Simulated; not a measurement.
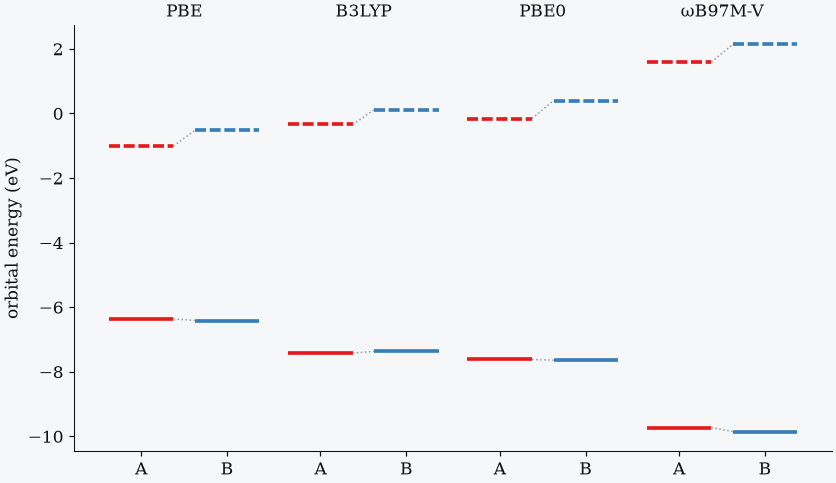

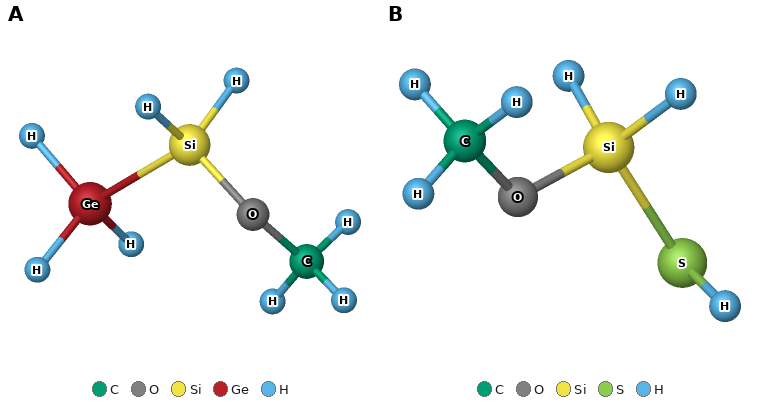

One change: A, CH₈GeOSi (SMILES CO[SiH2][GeH3]), becomes B, CH₆OSSi (SMILES CO[SiH2]S). GeH₃ on Si is replaced by SH. HOMO (solid) and LUMO (dashed) computed in def2-TZVPP at PBE0-D4/def2-TZVP geometries, both minima by their frequencies, gas phase. Empty levels above zero depend strongly on the basis.

What does the change do to HOMO and LUMO?

PBE: the HOMO falls by 0.05 eV, the LUMO rises by 0.49 eV, and the separation goes from 5.35 to 5.89 eV. B3LYP: the HOMO rises by 0.05 eV, the LUMO rises by 0.46 eV, and the separation goes from 7.08 to 7.48 eV. PBE0: the HOMO falls by 0.02 eV, the LUMO rises by 0.56 eV, and the separation goes from 7.46 to 8.04 eV. ωB97M-V: the HOMO falls by 0.12 eV, the LUMO rises by 0.55 eV, and the separation goes from 11.32 to 11.99 eV.

Do the functionals agree on the effect?

Not on every direction; the HOMO shift lies between −0.12 and 0.05 eV and the LUMO shift between 0.46 and 0.56 eV, while the separations themselves differ by up to 6.1 eV between functionals.

Caveats: one conformer of each flexible molecule.
